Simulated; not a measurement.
AlSi2H9O2: several calculations on one system

Part 1: Relaxation

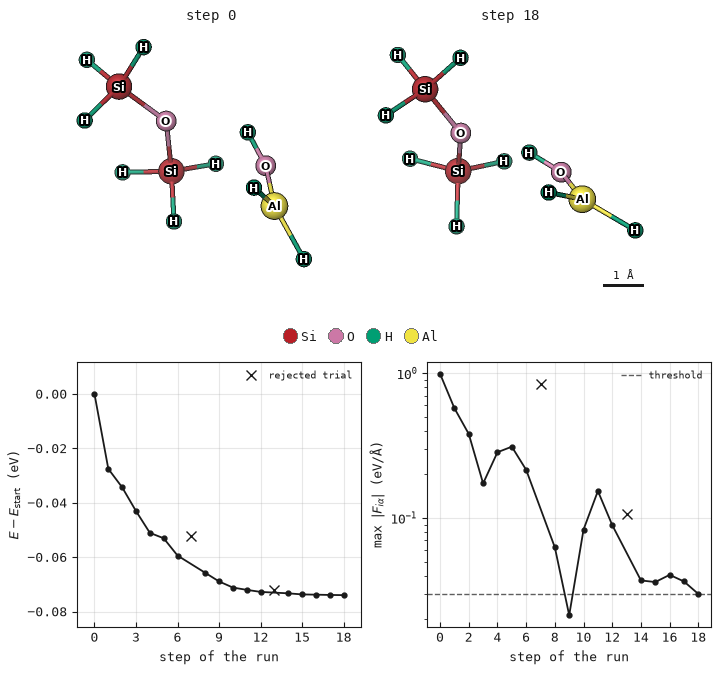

First and last geometry of a relaxation of AlSi2H9O2, with the history of the run. Style: ball-and-stick. Shown from a free direction.

The run was meant to prepare an end point of a later path (reaction) calculation, from a guessed geometry; whether the relaxed structure still is that end point isn't judged here.

Theory: RKS BHLYP/6-31G* in the program. Settings: no spin polarisation; force threshold 0.03 eV/Å; at most 50 steps.

> What do the curves and the structures tell?

It converged. The atom that moves furthest after the best rigid fit is an H atom (1.24 Å). By element the largest moves are H 1.24 Å, Si 0.46 Å, Al 0.45 Å, O 0.33 Å. Among the contacts that change: H–O 0.978 → 0.959 Å, O–Si 1.669 → 1.656 Å, Al–O 1.708 → 1.696 Å, H–Si 1.484 → 1.478 Å. Bond angles that change, for instance: Al–O–H 117.9° → 123.0°, Si–O–Si 137.5° → 140.1°, H–Si–H 106.7° → 109.1°. Among other motions, groups turn about O–Si by about 20°. After 16 accepted moves (18 points after the start) the energy has fallen by 0.074 eV. Largest force component: 0.99 eV/Å at the start, 0.03 eV/Å at the end. The line search rejected the trial steps at points 7, 13 of the run, counted from 0. The forces were under the threshold at step 9 (counted from 0), but the run went on from there. The run took 74 s on 2 threads of Arm Neoverse V1, with other jobs on the host, peak memory 0.25 GiB.

Limits of the set-up: the start holds two separate molecules, 2.2 Å apart at their closest, whose relative position is a soft coordinate and is computed without a dispersion correction.

Part 2: Relaxation

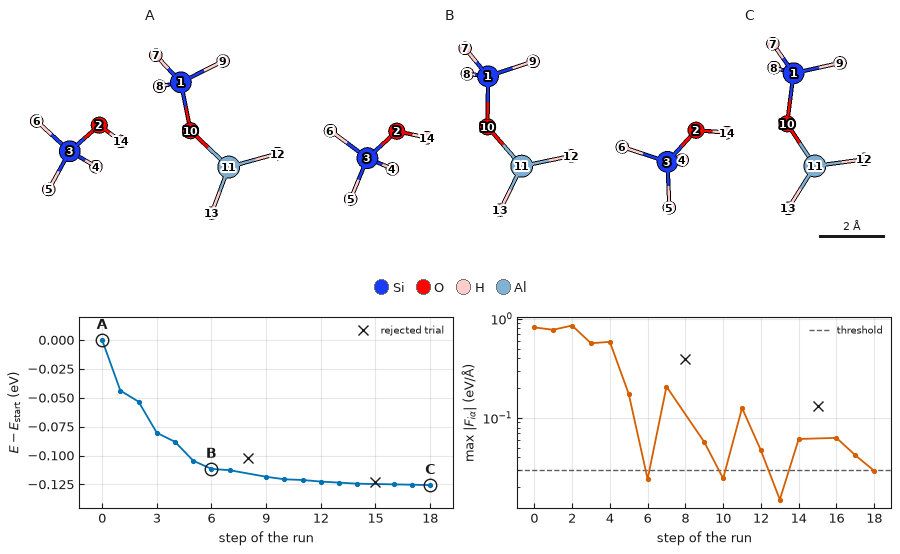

Frames of a relaxation of AlSi$_{2}$H$_{9}$O$_{2}$, marked on the history of the run. The picture is a ball-and-stick view, seen at a tilt.

The run was meant to prepare an end point of a later path (reaction) calculation, from a guessed geometry; whether the relaxed structure still is that end point isn't judged here.

These are results of RKS BHLYP/6-31G* in the program, not measurements. Set-up: no spin polarisation; force threshold 0.03 eV/Å; at most 50 steps.

What happens along the run?

Over 16 accepted moves (18 points after the start) the energy falls by 0.126 eV. Largest force component: 0.82 eV/Å at the start, 0.029 eV/Å at the end. The line search rejected the trial steps at points 8, 15 of the run, counted from 0. The forces were under the threshold at step 6 (counted from 0), but the run went on from there. The largest move after the best rigid fit is that of H6, 1.14 Å. By element the largest moves are H 1.14 Å, Si 0.49 Å, Al 0.43 Å, O 0.32 Å. Some distances before and after: O2–H14 0.977 → 0.964 Å, Si1–O10 1.665 → 1.653 Å, O10–Al11 1.699 → 1.711 Å, O2–Si3 1.649 → 1.642 Å. Bond angles that change, for instance: Si1–O10–Al11 146.2° → 141.6°, H9–Si1–O10 107.6° → 109.7°. Cost: 77 s on 2 threads of Arm Neoverse V1, on a shared host, peak memory 0.25 GiB. From step 0 to 6: H8 moves most (0.45 Å), energy −0.112 eV. From step 6 to 18: H6 moves most (0.74 Å), energy −0.014 eV.

Limits of the set-up: the start holds two separate molecules, 2.2 Å apart at their closest, whose relative position is a soft coordinate and is computed without a dispersion correction.

Part 3: Path

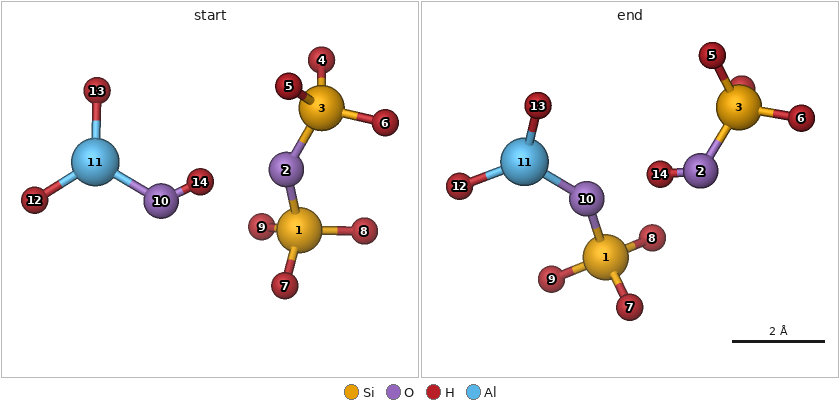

The two relaxed end points of a path for AlSi$_{2}$H$_{9}$O$_{2}$. Style: ball-and-stick. Shown at a tilt.

Level of theory: RKS BHLYP/6-31G*.

Settings: 5 movable images; climbing image; force threshold 0.05 eV/Å; iteration limit 60.

Start:
```xyz
14

Si   -0.3635    0.5219    0.0479
O    -0.5746   -0.2502    1.4982
Si   -1.4172   -0.0875    2.9071
H    -2.7969   -0.5811    2.7397
H    -0.7318   -0.8853    3.9374
H    -1.4595    1.3295    3.3171
H     1.0669    0.7792   -0.1675
H    -1.0969    1.8044    0.0780
H    -0.9031   -0.3169   -1.0350
O     1.1627   -2.4289    0.8013
Al    0.9227   -4.1073    0.7791
H     1.9566   -4.9626   -0.0399
H    -0.2980   -4.7399    1.5589
H     0.5831   -1.8246    1.2689
```

End:
```xyz
14

Si    0.2463   -0.4676   -0.8392
O    -0.1548   -0.1549    2.6551
Si   -1.4682   -0.2402    3.6372
H    -2.7404   -0.2295    2.8745
H    -1.4707   -1.4651    4.4729
H    -1.4246    0.9370    4.5235
H     1.3487    0.4721   -0.5722
H    -1.0397    0.2493   -0.8018
H     0.4314   -1.0559   -2.1824
O     0.2378   -1.6665    0.2981
Al    0.6196   -3.3219    0.5045
H     1.1599   -4.1158   -0.7400
H     0.3819   -3.9117    1.9370
H    -0.0768   -0.7786    1.9242
```

What barrier does the band find between them, and by what path?

Answer. Forward barrier 1.32 eV, backward barrier 1.42 eV, with image 3 at the top; the reaction energy is −0.10 eV. Breaking: O10–H14 (0.96 → 1.10 at the top → 1.88 Å), Si1–O2 (1.66 → 1.97 at the top → 3.53 Å). Forming: O2–H14 (1.97 → 1.32 at the top → 0.96 Å), Si1–O10 (3.41 → 1.82 at the top → 1.65 Å). The band is converged.

Energies of the converged images:

```
image  path (Å)  E (eV)
    0      0.00   0.000
    1      1.80   0.002
    2      3.59   0.169
    3      5.39   1.316
    4      6.80  -0.021
    5      8.21  -0.093
    6      9.63  -0.103
```

The geometry at the top of the path:

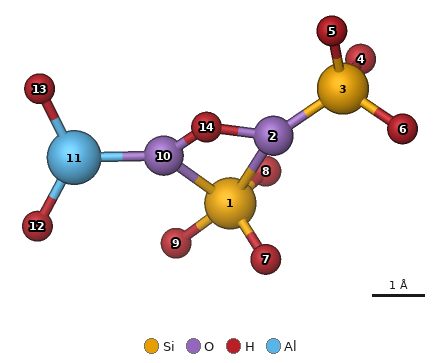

Cost: 12 min on 2 threads of Arm Neoverse V1, with other jobs on the host, peak memory 0.25 GiB.
